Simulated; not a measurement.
# SiC/AlN/ZrN: a contact from a semiconductor to a metal, part 3 of 6

Aim: where the metal's Fermi level sits in the semiconductor's gap in SiC/AlN/ZrN, and what the stack passes. The semiconductor is SiC zinc blende(111), undoped, with its far face capped by hydrogen, and the metal is ZrN rock salt(111), with AlN wurtzite(0001) between them (whole bilayers). After relaxation the nearest pair at the metal is Zr–Al at 3.04 Å, at a slant. The common net has a side of 3.114 Å, which strains the semiconductor by +0.5 %, the layer between by -0.5 % and the metal by -4.3 %, against typed lattice constants near PBE's. The first steps treat the bulk crystals alone.

PBE DFT, plane waves, PAW files (the session's first sound run).

So far: Set-up; Layer spacing of the electrode, electrode SiC zinc blende(111); Layer spacing of the electrode, electrode ZrN rock salt(111).

## (4) Relaxation

System of this step: SiC/AlN/ZrN. The cell holds 20 atoms: 3 C, 3 Si, 6 N, 4 Al, 3 Zr and 1 H. Cell: a = 3.114 Å, b = 3.114 Å, c = 39.574 Å, α = 90.0°, β = 90.0°, γ = 120.0°. Vacuum lies along c.

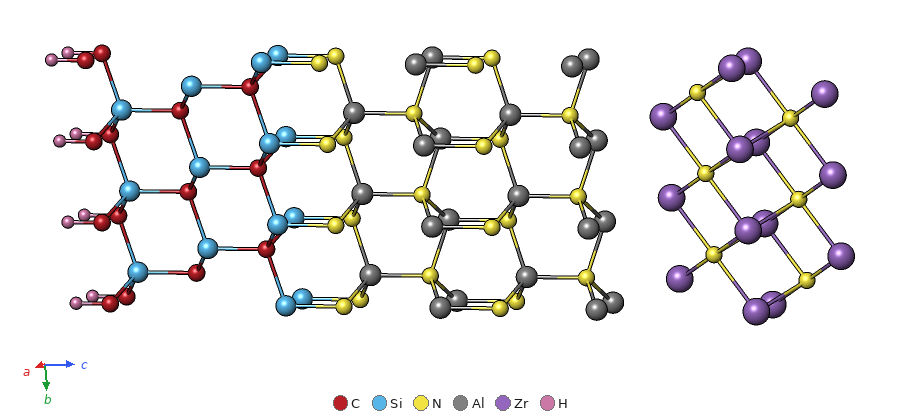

The cell of this step (carbon red, silicon blue, nitrogen yellow, aluminium grey, zirconium purple, hydrogen pink). Bonds to atoms that aren't drawn are left out. 1×3×1 cells are drawn. Some periodic images of atoms are drawn too.

The bonds at the contact set its dipole, and with it the barrier heights, so the interface is relaxed first in a short slab. The dipole correction removes the field between the unlike outer faces.

File input.yaml:

```yaml
crystal:
  lattice:
    - [3.114, 0.0, 0.0]
    - [-1.557, 2.6968031074, 0.0]
    - [0.0, 0.0, 39.5737502299]
  atoms:
    - { symbol: C, position: [0.0, 0.0, 0.2021542046] }
    - { symbol: Si, position: [0.33333333, 0.66666667, 0.2180684839] }
    - { symbol: C, position: [0.33333333, 0.66666667, 0.2658113218] }
    - { symbol: Si, position: [0.66666667, 0.33333333, 0.2817256011] }
    - { symbol: C, position: [0.66666667, 0.33333333, 0.329468439] }
    - { symbol: Si, position: [0.0, 0.0, 0.3453827183] }
    - { symbol: "N", position: [0.0, 0.0, 0.3926362636] }
    - { symbol: Al, position: [0.33333333, 0.66666667, 0.4076583332] }
    - { symbol: "N", position: [0.33333333, 0.66666667, 0.4562891006] }
    - { symbol: Al, position: [0.0, 0.0, 0.4713111701] }
    - { symbol: "N", position: [0.0, 0.0, 0.5199419375] }
    - { symbol: Al, position: [0.33333333, 0.66666667, 0.534964007] }
    - { symbol: "N", position: [0.33333333, 0.66666667, 0.5835947744] }
    - { symbol: Al, position: [0.0, 0.0, 0.5986168439] }
    - { symbol: Zr, position: [0.33333333, 0.66666667, 0.6596188221] }
    - { symbol: "N", position: [0.66666667, 0.33333333, 0.6941755655] }
    - { symbol: Zr, position: [0.0, 0.0, 0.7287323088] }
    - { symbol: "N", position: [0.33333333, 0.66666667, 0.7632890521] }
    - { symbol: Zr, position: [0.66666667, 0.33333333, 0.7978457954] }
    - { symbol: H, position: [0.0, 0.0, 0.1743580015] }
kpoints:
  mp_grid: { grid: [8, 8, 1] }
scf:
  occupations: { method: fermi_dirac, width: 0.1 }
  max_iter: 150
hamiltonian:
  xc: pbe
efield:
  axis: 3
  dipole_correction: true
relax:
  f_tol: 0.04
  max_steps: 60
output:
  forces: true
```

On the command line:

```sh
$ dft run input.yaml --threads 4 --pin off --max-ram 16384MiB --backend cpu --events-out ev --progress --plain --runs-dir out
```

Numbers of over 12 decimals in the logs are rounded to 6 here.

The log of the run:

```text
[...]
Crystal: 20 atoms, lattice volume = 332.334 Å³
Basis set: ecut = 420 eV, 6457 PW (Γ), exchange–correlation on 48×48×540 points (8 copies of the dense FFT grid, shifted against one another)
Bands: 72, of which v1, the nominal top of the filled ones, is band 52 counted from 1 (51 counted from 0)
Symmetry: 6 space group operations
[...]
k-points: 10 of 64 (time reversal used)
[...]
SCF iter   1: F=—  HF=-19699.406340 eV  |F-HF|=—  |Δ(HF+E_count)|=         —  Δρ=6.55e-3  dr2=8.19e0  ethr=1.77e-3  p=-0.091 e·Å  D=-4.96e-2 V/Å  ΔV_dip=1.96 eV  dr2_dipole=2.96e0  V_vac-E_F(+/−)=5.15/3.19 eV  ⟨swp⟩=10.0  Hψ=4511  notcnv=0  defer=15
efield: sawtooth ramp at fractional position 0.9361 (placed from the atoms, in the widest stretch of the axis that holds none; the zero of the levels goes with the place), width 0.1000; the density the first Hamiltonian is built on has a dipole p = -0.091 e·Å; the dipole correction subtracts the counter field D = -4.96e-2 V/Å, which shifts the + side's vacuum level by +1.96 eV against the − side's; the planar-averaged density in the ramp window peaks in size at 5.1e-4 e/Å³
[...]
SCF iter   2: F=—  HF=-20505.090039 eV  |F-HF|=—  |Δ(HF+E_count)|=    8.06e2  Δρ=4.12e-1  dr2=8.61e4  ethr=1.77e-3  p=-1.747 e·Å  D=-9.51e-1 V/Å  ΔV_dip=37.65 eV  dr2_dipole=1.04e5  V_vac-E_F(+/−)=28.92/-8.72 eV  ⟨swp⟩=33.0  Hψ=18070  notcnv=0  defer=96  recentre
[...]
SCF iter  14: F=-19698.937872 eV  HF=-19698.937876 eV  |F-HF|=3.77e-6  |Δ(HF+E_count)|=   4.11e-6  Δρ=1.70e-5  dr2=4.21e-6  ethr=3.88e-8  p=-0.100 e·Å  D=-5.46e-2 V/Å  ΔV_dip=2.16 eV  dr2_dipole=5.12e-7  V_vac-E_F(+/−)=4.43/2.27 eV  ⟨swp⟩=5.0  Hψ=2294  notcnv=0
WARN: efield: at this solve's end the planar-averaged density reaches 1.04e-4 e/Å³ inside the ramp window [0.9108, 0.0614] (bound 1e-5 e/Å³); the window's nearer edge stands 4.47 Å from this solve's nearest atom along the axis. Its work functions, free energy, forces, stress, dipole, levels and responses can be off, and this figure does not tell by how much. The cell may have no vacuum along `efield.axis`. A short vacuum, a low `basis.ecutwfc` or `basis.ecutrho_ratio` and negative occupations (`scf.occupations.method`) can put density there. See the manual's quickstart, § The vacuum guard
SCF 1 converged in 14 iterations: F = -19698.937872 eV  dr2 = 4.21e-6
[...]
relax step   1: F+E_penalty+E_count = -19698.93787236 eV  Δ(F+E_penalty+E_count) = +0.000e0 eV  max|allowed force component| = 1.185e0 eV/Å  Δτ_max = 0.0000 Å  (14 SCF iters, dr2 threshold 4.00e-5 eV, accepted)
[...]
SCF iter   1: F=—  HF=-19699.110990 eV  |F-HF|=—  |Δ(HF+E_count)|=         —  Δρ=5.76e-3  dr2=4.32e-1  ethr=4.13e-4  p=-0.100 e·Å  D=-5.46e-2 V/Å  ΔV_dip=2.16 eV  dr2_dipole=7.21e-2  V_vac-E_F(+/−)=4.45/2.29 eV  ⟨swp⟩=2.6  Hψ=2690  notcnv=0  defer=47
efield: sawtooth ramp at fractional position 0.9361 (handed on by an earlier solve), width 0.1000; the density the first Hamiltonian is built on has a dipole p = -0.100 e·Å; the dipole correction subtracts the counter field D = -5.46e-2 V/Å, which shifts the + side's vacuum level by +2.16 eV against the − side's; the planar-averaged density in the ramp window peaks in size at 8.8e-5 e/Å³
[...]
SCF iter   2: F=—  HF=-19699.122849 eV  |F-HF|=—  |Δ(HF+E_count)|=   1.19e-2  Δρ=4.17e-3  dr2=3.38e-1  ethr=4.13e-4  p=-0.158 e·Å  D=-8.62e-2 V/Å  ΔV_dip=3.41 eV  dr2_dipole=1.41e-3  V_vac-E_F(+/−)=4.40/0.99 eV  ⟨swp⟩=9.0  Hψ=1955  notcnv=0  defer=54
[...]
SCF iter   6: F=-19699.061109 eV  HF=-19699.061139 eV  |F-HF|=3.04e-5  |Δ(HF+E_count)|=   1.26e-5  Δρ=5.63e-5  dr2=3.39e-5  ethr=8.52e-8  p=-0.110 e·Å  D=-6.01e-2 V/Å  ΔV_dip=2.38 eV  dr2_dipole=9.72e-6  V_vac-E_F(+/−)=4.43/2.05 eV  ⟨swp⟩=3.4  Hψ=2725  notcnv=0
[...]
SCF 2 converged in 6 iterations: F = -19699.061109 eV  dr2 = 3.39e-5
relax step   2: F+E_penalty+E_count = -19699.06110895 eV  Δ(F+E_penalty+E_count) = -1.232e-1 eV  max|allowed force component| = 6.731e-1 eV/Å  Δτ_max = 0.0557 Å  (6 SCF iters, dr2 threshold 8.78e-5 eV, accepted)
SCF iter   1: F=—  HF=-19699.151511 eV  |F-HF|=—  |Δ(HF+E_count)|=         —  Δρ=4.14e-3  dr2=2.49e-1  ethr=1.55e-3  p=-0.110 e·Å  D=-6.01e-2 V/Å  ΔV_dip=2.38 eV  dr2_dipole=7.52e-3  V_vac-E_F(+/−)=4.43/2.06 eV  ⟨swp⟩=5.5  Hψ=1633  notcnv=0  defer=43
efield: sawtooth ramp at fractional position 0.9367 (placed anew in the vacuum of the place that an earlier solve handed on: the zero of the levels moves with the ramp), width 0.1000; the density the first Hamiltonian is built on has a dipole p = -0.110 e·Å; the dipole correction subtracts the counter field D = -6.01e-2 V/Å, which shifts the + side's vacuum level by +2.38 eV against the − side's; the planar-averaged density in the ramp window peaks in size at 7.2e-5 e/Å³
[...]
SCF iter   2: F=—  HF=-19699.136248 eV  |F-HF|=—  |Δ(HF+E_count)|=   1.53e-2  Δρ=2.76e-3  dr2=7.83e-2  ethr=2.42e-4  p=-0.130 e·Å  D=-7.09e-2 V/Å  ΔV_dip=2.81 eV  dr2_dipole=8.69e-6  V_vac-E_F(+/−)=4.45/1.65 eV  ⟨swp⟩=6.2  Hψ=1592  notcnv=0  defer=49
[...]
SCF iter   7: F=-19699.120657 eV  HF=-19699.120660 eV  |F-HF|=3.37e-6  |Δ(HF+E_count)|=   2.16e-6  Δρ=1.55e-5  dr2=3.07e-6  ethr=2.75e-8  p=-0.115 e·Å  D=-6.26e-2 V/Å  ΔV_dip=2.48 eV  dr2_dipole=1.03e-6  V_vac-E_F(+/−)=4.44/1.96 eV  ⟨swp⟩=4.3  Hψ=2133  notcnv=0
[...]
SCF 3 converged in 7 iterations: F = -19699.120657 eV  dr2 = 3.07e-6
relax step   3: F+E_penalty+E_count = -19699.12065687 eV  Δ(F+E_penalty+E_count) = -5.955e-2 eV  max|allowed force component| = 4.270e-1 eV/Å  Δτ_max = 0.0512 Å  (7 SCF iters, dr2 threshold 2.83e-5 eV, accepted)
[...]
relax step   4: F+E_penalty+E_count = -19699.12840621 eV  Δ(F+E_penalty+E_count) = -7.749e-3 eV  max|allowed force component| = 1.602e-1 eV/Å  Δτ_max = 0.0591 Å  (6 SCF iters, dr2 threshold 5.88e-5 eV, accepted)
[...]
relax step   5: F+E_penalty+E_count = -19699.12889666 eV  Δ(F+E_penalty+E_count) = -4.905e-4 eV  max|allowed force component| = 5.802e-2 eV/Å  Δτ_max = 0.0107 Å  (5 SCF iters, dr2 threshold 3.62e-6 eV, accepted)
SCF iter   1: F=—  HF=-19699.129237 eV  |F-HF|=—  |Δ(HF+E_count)|=         —  Δρ=2.10e-4  dr2=1.37e-3  ethr=9.61e-6  p=-0.114 e·Å  D=-6.20e-2 V/Å  ΔV_dip=2.46 eV  dr2_dipole=1.19e-5  V_vac-E_F(+/−)=4.44/1.98 eV  ⟨swp⟩=4.0  Hψ=1421  notcnv=0  defer=44
[...]
SCF iter   6: F=-19699.129199 eV  HF=-19699.129199 eV  |F-HF|=5.34e-8  |Δ(HF+E_count)|=   2.22e-8  Δρ=1.88e-6  dr2=4.34e-8  ethr=9.71e-11  p=-0.114 e·Å  D=-6.21e-2 V/Å  ΔV_dip=2.46 eV  dr2_dipole=2.53e-8  V_vac-E_F(+/−)=4.44/1.98 eV  ⟨swp⟩=5.0  Hψ=2533  notcnv=0
[...]
SCF 6 converged in 6 iterations: F = -19699.129199 eV  dr2 = 4.34e-8
relax step   6: F+E_penalty+E_count = -19699.12919861 eV  Δ(F+E_penalty+E_count) = -3.019e-4 eV  max|allowed force component| = 2.667e-2 eV/Å  Δτ_max = 0.0033 Å  (6 SCF iters, accepted)
NSCF: frozen V_eff on 10 k-points
the band table was solved once a step of the walk had ended and its energy, with any forces and stress, was formed, with the checks that follow a solve (4980 applications of the Hamiltonian). They found nothing against the state; the energy, forces and stress were not computed again (output.eigenvalues in the input reference)
SCF converged after 6 iterations
Free energy (F): -19699.129199 eV
[...]
Internal energy: -19699.015236 eV  (E = F + TS)
E sigma→0 (E₀):  -19699.072217 eV
Entropy (-TS):   -0.113963 eV (-5.698 meV/atom)
Fermi energy:    7.224173 eV
Dipole field:    D = -0.062291 V/Å  (p = -0.114403 e·Å, saw-weighted, corrected)
Work function:   Φ+ = 4.4403 eV (in doubt: plateau slope 1.3e-2 eV/Å)   Φ− = 1.9774 eV
Levels:          The Fermi level and band energies are counted from a zero that moves with the ramp; work functions are not
Vacuum region:   at the solve's end the planar-averaged density reaches 8.10e-5 e/Å³ inside the ramp window [0.9114, 0.0620] (bound 1e-5 e/Å³)
[...]
--- Forces (eV/Å), atoms counted from 1 ---
  atom   1  C     -0.00000000    -0.00000000    -0.00004095
  atom   2  Si     0.00000000     0.00000000    -0.00084494
  atom   3  C      0.00000000    -0.00000000     0.00179389
  atom   4  Si     0.00000000     0.00000000    -0.00429122
  atom   5  C      0.00000000    -0.00000000     0.00319275
  atom   6  Si     0.00000000     0.00000000     0.00937231
  atom   7  N      0.00000000    -0.00000000    -0.01677371
  atom   8  Al     0.00000000     0.00000000     0.00994638
  atom   9  N      0.00000000     0.00000000     0.01164445
  atom  10  Al     0.00000000    -0.00000000    -0.02611971
  atom  11  N      0.00000000    -0.00000000     0.02667129
  atom  12  Al     0.00000000     0.00000000    -0.01457803
  atom  13  N      0.00000000     0.00000000    -0.01213243
  atom  14  Al     0.00000000    -0.00000000     0.00915962
  atom  15  Zr     0.00000000    -0.00000000     0.00098418
  atom  16  N      0.00000000     0.00000000    -0.00040607
  atom  17  Zr     0.00000000     0.00000000     0.00194329
  atom  18  N      0.00000000    -0.00000000    -0.00167900
  atom  19  Zr     0.00000000     0.00000000     0.00130202
  atom  20  H      0.00000000     0.00000000     0.00088608
  max |Σ_I F_I| component: 3.02e-5 eV/Å
--- Band table (eV; the first three rows and the last of 10) ---
  k-point 0: bands = [... 48 lower, 5.3831, 6.1931, 6.8436, 7.7631, 7.8040, 7.8040, 8.4404, 8.6124, ... 16 higher]
  k-point 1: bands = [... 48 lower, 5.5945, 6.0733, 6.8310, 7.2489, 8.0424, 8.2095, 8.5861, 8.7495, ... 16 higher]
  k-point 2: bands = [... 48 lower, 5.3381, 5.9662, 6.6018, 7.2464, 8.2562, 8.5117, 8.6421, 9.2972, ... 16 higher]
  k-point 9: bands = [... 48 lower, 6.1019, 6.4956, 6.8730, 7.4476, 8.6415, 8.6801, 9.2829, 9.5489, ... 16 higher]
--- Relaxed structure (6 steps of the walk, 6 accepted, 0 SCFs on fresh bases) ---
  F+E_penalty+E_count = -19699.12919861 eV   max|allowed force component| = 2.667e-2 eV/Å
  atoms:
    - { symbol: C, position: [3.7594755877743754e-17, -4.2188475233540975e-17, 0.202779] }
    - { symbol: Si, position: [0.333333, 0.666667, 0.217688] }
    - { symbol: C, position: [0.333333, 0.666667, 0.265689] }
    - { symbol: Si, position: [0.666667, 0.333333, 0.281162] }
    - { symbol: C, position: [0.666667, 0.333333, 0.329536] }
    - { symbol: Si, position: [3.583969283860189e-17, -4.2188475233540975e-17, 0.344141] }
    - { symbol: N, position: [3.4578837653696617e-17, -4.218847523354096e-17, 0.390054] }
    - { symbol: Al, position: [0.333333, 0.666667, 0.406860] }
    - { symbol: N, position: [0.333333, 0.666667, 0.454131] }
    - { symbol: Al, position: [3.6774934868126175e-17, -4.218847523354096e-17, 0.471064] }
    - { symbol: N, position: [3.5490421258747946e-17, -4.218847523354096e-17, 0.518329] }
    - { symbol: Al, position: [0.333333, 0.666667, 0.535228] }
    - { symbol: N, position: [0.333333, 0.666667, 0.582465] }
    - { symbol: Al, position: [3.819787019748653e-17, -4.2188475233540944e-17, 0.599882] }
    - { symbol: Zr, position: [0.333333, 0.666667, 0.661687] }
    - { symbol: N, position: [0.666667, 0.333333, 0.696455] }
    - { symbol: Zr, position: [3.8665915998379826e-17, -4.2188475233540944e-17, 0.730496] }
    - { symbol: N, position: [0.333333, 0.666667, 0.764428] }
    - { symbol: Zr, position: [0.666667, 0.333333, 0.798746] }
    - { symbol: H, position: [3.7442284960241675e-17, -4.2188475233540975e-17, 0.174820] }
```

Elapsed: 40 s, on 4 threads of Arm Neoverse V2, shared host; peak memory 0.95 GiB.

The steps of the relaxation:

```
step  energy less that of the first step (eV)  largest force component (eV/Å)
   1                                   0.0000                          1.1851
   2                                  -0.1232                          0.6731
   3                                  -0.1828                          0.4270
   4                                  -0.1905                          0.1602
   5                                  -0.1910                          0.0580
   6                                  -0.1913                          0.0267
```

Forces are held to the 6 operations that the run works with; a distortion that breaks them can't arise in this run.

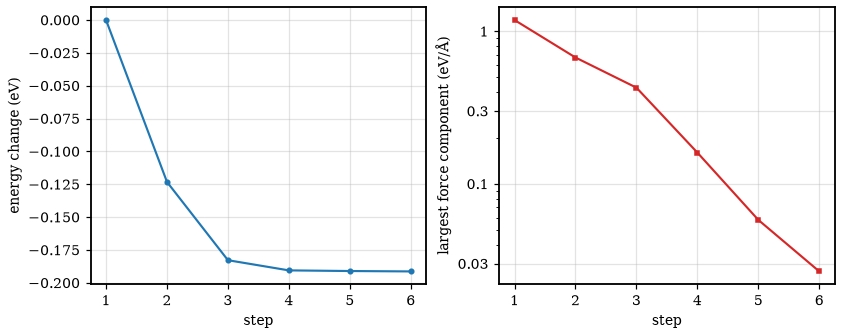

Energy and largest force along the relaxation.

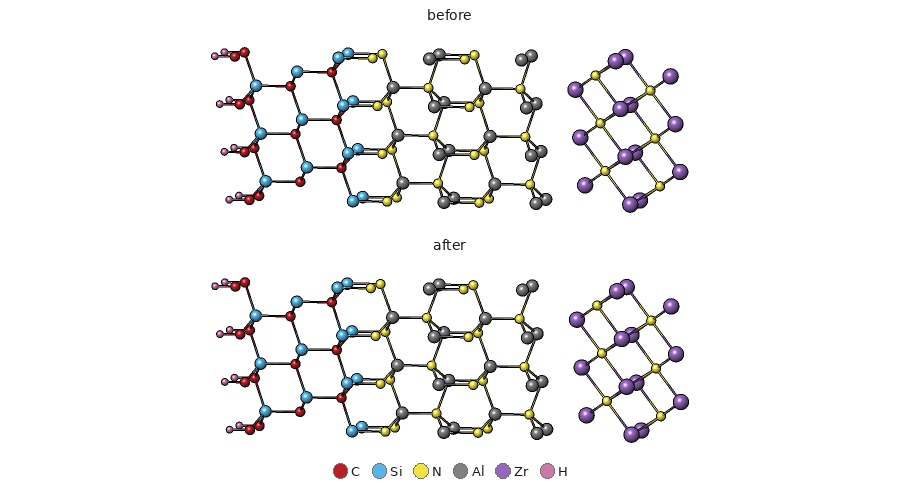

Before and after, at one scale. Bonds to atoms that aren't drawn are left out.

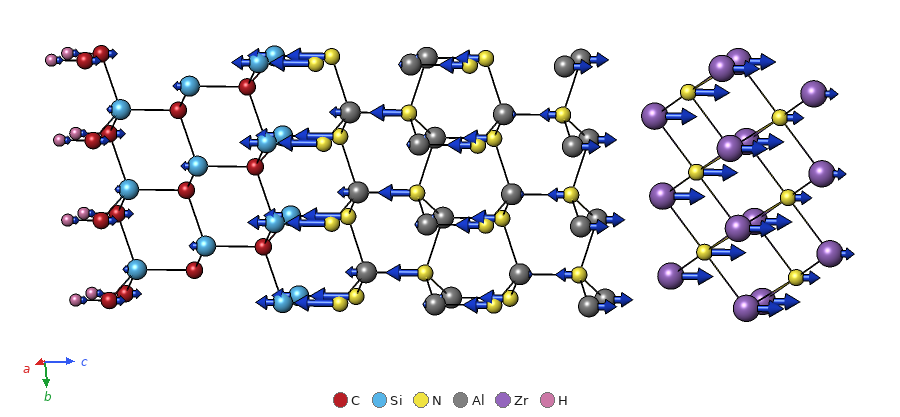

Displacements in the relaxation, exaggerated; the longest in the cell stands for 0.10 Å. Bonds to atoms that aren't drawn are left out. 1×3×1 cells are drawn. Some periodic images of atoms are drawn too.

The atoms that moved most (Å):

```
atom     dx     dy      dz  length
  N7  0.000  0.000  -0.102   0.102
 N16  0.000  0.000   0.090   0.090
  N9  0.000  0.000  -0.085   0.085
Zr15  0.000  0.000   0.082   0.082
Zr17  0.000  0.000   0.070   0.070
 N11  0.000  0.000  -0.064   0.064
Al14  0.000  0.000   0.050   0.050
 Si6  0.000  0.000  -0.049   0.049
```

Final coordinates:

```cif
data_structure
_symmetry_space_group_name_H-M 'P 1'
_symmetry_Int_Tables_number 1
_cell_length_a 3.1140
_cell_length_b 3.1140
_cell_length_c 39.5738
_cell_angle_alpha 90.000
_cell_angle_beta 90.000
_cell_angle_gamma 120.000
_cell_volume 332.33
loop_
_atom_site_label
_atom_site_type_symbol
_atom_site_fract_x
_atom_site_fract_y
_atom_site_fract_z
_atom_site_occupancy
C1 C 0.00000 0.00000 0.20278 1
Si2 Si 0.33333 0.66667 0.21769 1
C3 C 0.33333 0.66667 0.26569 1
Si4 Si 0.66667 0.33333 0.28116 1
C5 C 0.66667 0.33333 0.32954 1
Si6 Si 0.00000 0.00000 0.34414 1
N7 N 0.00000 0.00000 0.39005 1
Al8 Al 0.33333 0.66667 0.40686 1
N9 N 0.33333 0.66667 0.45413 1
Al10 Al 0.00000 0.00000 0.47106 1
N11 N 0.00000 0.00000 0.51833 1
Al12 Al 0.33333 0.66667 0.53523 1
N13 N 0.33333 0.66667 0.58247 1
Al14 Al 0.00000 0.00000 0.59988 1
Zr15 Zr 0.33333 0.66667 0.66169 1
N16 N 0.66667 0.33333 0.69645 1
Zr17 Zr 0.00000 0.00000 0.73050 1
N18 N 0.33333 0.66667 0.76443 1
Zr19 Zr 0.66667 0.33333 0.79875 1
H20 H 0.00000 0.00000 0.17482 1
```

This step gave:

* free energy: -19699.1292 eV
* Fermi energy: 7.224 eV

The largest force component on a free atom ends at 0.027 eV/Å. At one or more of this run's solves the program warned of density in the dipole ramp over its bound, where dipole, forces and levels can be off.

[end of part 3 of 6]

[Logs are printed without paths, hosts, clocks, repeated set-up lines and the standing remarks that a program may print on its own settings, such as how far it seeks lower states.]

[Hosts, paths, dates, database ids (printed as entryN), source tags and the programs' standing remarks are cut or masked in the printed files.]
